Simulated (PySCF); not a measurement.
Excited-state calculation, with input and output: BiCl$_{3}$

BiCl$_{3}$, computed with EOM-CCSD/def2-SVP, RHF, core potentials def2-svp (PySCF 2.14.0).

The geometry was optimised with HF/SBKJC.

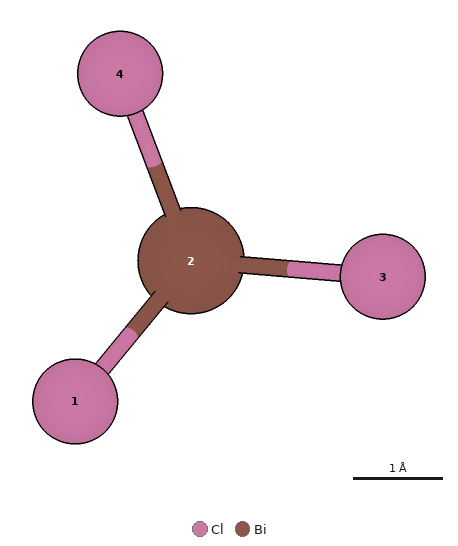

The input geometry (ball-and-stick view, seen on its broad side; atoms are numbered from 1 in the order of the input). Sticks mark near contacts. Bond lengths as drawn: Bi–Cl 2.49 Å.

The input (input.py):
```python
import numpy
from pyscf import gto, cc

molecule = gto.M(
    atom=[
    ('Cl', (1.046286, 0.509905, 1.876146)),
    ('Bi', (-0.860963, -0.080633, 0.392691)),
    ('Cl', (0.210409, -2.017010, -0.742917)),
    ('Cl', (-0.417336, 1.608591, -1.378378)),
],
    max_memory=1860,
    ecp={'Bi': 'def2-svp'},
    basis='def2-svp',
    verbose=4,
    charge=0,
)

mf = molecule.RHF()
mf.kernel()

mycc = cc.CCSD(mf, frozen=19)
mycc.kernel()
etot = mycc.e_tot
print('E(%s) = %.9f' % ('EOM-CCSD', etot))

e, vec = mycc.eomee_ccsd_triplet(nroots=5)
roots = numpy.atleast_1d(e) * 27.211386
print('EOM-EE-CCSD roots (eV)')
for i, w in enumerate(roots, 1):
    print('%3d %10.4f' % (i, w))
```

Run as:
```bash
OMP_NUM_THREADS=1 python input.py
```

What the program printed:
```
PySCF version 2.14.0

[INPUT] num. atoms = 4
[INPUT] num. electrons = 74
[INPUT] charge = 0
[INPUT] spin (= nelec alpha-beta = 2S) = 0
[INPUT] symmetry False subgroup None
[INPUT] Mole.unit = angstrom
[INPUT] Symbol           X                Y                Z      unit          X                Y                Z       unit  Magmom
[INPUT]  1 Cl     1.046286000000   0.509905000000   1.876146000000 AA    1.977193987967   0.963580799546   3.545402109698 Bohr   0.0
[INPUT]  2 Bi    -0.860963000000  -0.080633000000   0.392691000000 AA   -1.626984273384  -0.152374286602   0.742078441582 Bohr   0.0
[INPUT]  3 Cl     0.210409000000  -2.017010000000  -0.742917000000 AA    0.397615384144  -3.811596490509  -1.403909663284 Bohr   0.0
[INPUT]  4 Cl    -0.417336000000   1.608591000000  -1.378378000000 AA   -0.788650741921   3.039796436440  -2.604756916126 Bohr   0.0

nuclear repulsion = 372.422322347633
number of shells = 34
number of NR pGTOs = 169
number of NR cGTOs = 80
basis = def2-svp
ecp = {'Bi': 'def2-svp'}

******** <class 'pyscf.scf.hf.RHF'> ********
method = RHF
initial guess = minao
damping factor = 0
level_shift factor = 0
DIIS = <class 'pyscf.scf.diis.CDIIS'>
diis_start_cycle = 1
diis_space = 8
diis_damp = 0
SCF conv_tol = 1e-09
SCF conv_tol_grad = None
SCF max_cycles = 50
direct_scf = True
direct_scf_tol = 1e-13
Set gradient conv threshold to 3.16228e-05
Initial guess from minao.
init E= -1564.50131067786
  HOMO = -0.745459735279511  LUMO = -0.559563588695524  gap/eV = 5.05849
cycle= 1 E= -1591.17027057009  delta_E= -26.7  |g|=  1.5  |ddm|= 12.6
  HOMO = -0.263786863146898  LUMO = 0.158274708827131  gap/eV = 11.48488
cycle= 2 E= -1591.59328090958  delta_E= -0.423  |g|= 0.755  |ddm|= 3.66
  HOMO = -0.397916724453768  LUMO = 0.0227765339619814  gap/eV = 11.44765
cycle= 3 E= -1591.72775021035  delta_E= -0.134  |g|= 0.0641  |ddm|= 1.11
  HOMO = -0.413361248020604  LUMO = 0.0260547034854364  gap/eV = 11.95712
cycle= 4 E= -1591.72943172692  delta_E= -0.00168  |g|= 0.0185  |ddm|= 0.104
  HOMO = -0.413566778804774  LUMO = 0.0261589009090306  gap/eV = 11.96555
cycle= 5 E= -1591.72957244982  delta_E= -0.000141  |g|= 0.00414  |ddm|= 0.0346
  HOMO = -0.414391446556126  LUMO = 0.0263746303473982  gap/eV = 11.99386
cycle= 6 E= -1591.72958656039  delta_E= -1.41e-05  |g|= 0.000586  |ddm|= 0.0137
  HOMO = -0.414399254503385  LUMO = 0.0264140315710703  gap/eV = 11.99514
cycle= 7 E= -1591.72958690297  delta_E= -3.43e-07  |g|= 0.000228  |ddm|= 0.00193
  HOMO = -0.414441746507899  LUMO = 0.0264179634551741  gap/eV = 11.99640
cycle= 8 E= -1591.729586962  delta_E= -5.9e-08  |g|= 6.81e-05  |ddm|= 0.000864
  HOMO = -0.41444912302031  LUMO = 0.0264247345345717  gap/eV = 11.99679
cycle= 9 E= -1591.72958696811  delta_E= -6.11e-09  |g|= 1.32e-05  |ddm|= 0.000362
  HOMO = -0.414449833836031  LUMO = 0.026424261994819  gap/eV = 11.99680
cycle= 10 E= -1591.72958696833  delta_E= -2.19e-10  |g|= 3.31e-06  |ddm|= 5.32e-05
  HOMO = -0.414449822680149  LUMO = 0.0264242150034956  gap/eV = 11.99679
Extra cycle  E= -1591.72958696834  delta_E= -3.64e-12  |g|= 1.54e-06  |ddm|= 8.86e-06
converged SCF energy = -1591.72958696834

******** <class 'pyscf.cc.ccsd.CCSD'> ********
CC2 = 0
CCSD nocc = 18, nmo = 61
frozen orbitals 19
max_cycle = 50
direct = 0
conv_tol = 1e-07
conv_tol_normt = 1e-05
diis_space = 6
diis_start_cycle = 0
diis_start_energy_diff = 1e+09
Init t2, MP2 energy = -1592.2297859376  E_corr(MP2) -0.500198969266884
Init E_corr(CCSD) = -0.500198969268687
cycle = 1  E_corr(CCSD) = -0.525728852219337  dE = -0.025529883  norm(t1,t2) = 0.0646411
cycle = 2  E_corr(CCSD) = -0.536235019163641  dE = -0.0105061669  norm(t1,t2) = 0.0208998
cycle = 3  E_corr(CCSD) = -0.537335591887594  dE = -0.00110057272  norm(t1,t2) = 0.0119602
cycle = 4  E_corr(CCSD) = -0.539380861043736  dE = -0.00204526916  norm(t1,t2) = 0.00487811
cycle = 5  E_corr(CCSD) = -0.539246440110572  dE = 0.000134420933  norm(t1,t2) = 0.00100066
cycle = 6  E_corr(CCSD) = -0.539187025414931  dE = 5.94146956e-05  norm(t1,t2) = 0.000334358
cycle = 7  E_corr(CCSD) = -0.539188347102832  dE = -1.3216879e-06  norm(t1,t2) = 0.000128292
cycle = 8  E_corr(CCSD) = -0.539193989461344  dE = -5.64235851e-06  norm(t1,t2) = 3.97576e-05
cycle = 9  E_corr(CCSD) = -0.539192875806736  dE = 1.11365461e-06  norm(t1,t2) = 1.53769e-05
cycle = 10  E_corr(CCSD) = -0.539192941326796  dE = -6.55200598e-08  norm(t1,t2) = 5.16322e-06
```

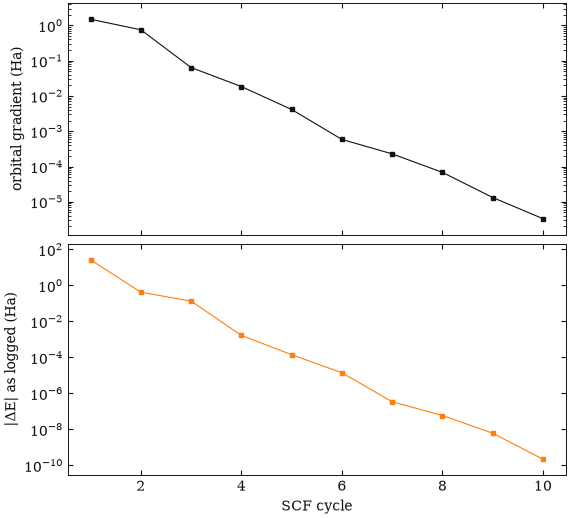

Convergence of the self-consistent field: orbital gradient and size of the energy change against the SCF cycle. The residual falls at every step.

```
CCSD converged
E(CCSD) = -1592.268779909662  E_corr = -0.5391929413267955
E(EOM-CCSD) = -1592.268779910

******** <class 'pyscf.cc.eom_rccsd.EOMEETriplet'> ********
max_space = 20
max_cycle = 50
conv_tol = 1e-07
partition = None
EOM-CCSD root 0 E = 0.1756631230959314  qpwt = 0.946296  conv = True
EOM-CCSD root 1 E = 0.1756747787682854  qpwt = 0.946293  conv = True
EOM-CCSD root 2 E = 0.1757771996368042  qpwt = 0.943839  conv = True
EOM-CCSD root 3 E = 0.1917371279309946  qpwt = 0.929355  conv = True
EOM-CCSD root 4 E = 0.1918163038653609  qpwt = 0.931541  conv = True
EOM-EE-CCSD roots (eV)
  1     4.7800
  2     4.7804
  3     4.7831
  4     5.2174
  5     5.2196
```

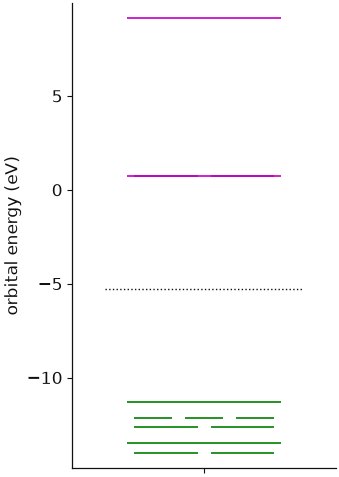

Orbital energies near the frontier (SCF reference); the dotted line parts filled from empty levels, and levels within 0.02 eV of each other stand side by side. Highest filled −11.28 eV, lowest empty 0.72 eV, 12.00 eV apart.

Summary:

```csv
quantity,value
outcome,converged
total energy,−1592.268780 hartree
SCF energy,−1591.729587 hartree
correlation energy,−0.539193 hartree
basis functions,80
T1 diagnostic,0.012
HOMO of the SCF reference,−11.28 eV
LUMO of the SCF reference,0.72 eV
hardware,"1 thread of Intel Xeon @ 2.50GHz (Skylake/Cascade Lake), 189 GiB of memory available, shared host"
wall time,2.8 min
peak memory,0.62 GiB
```
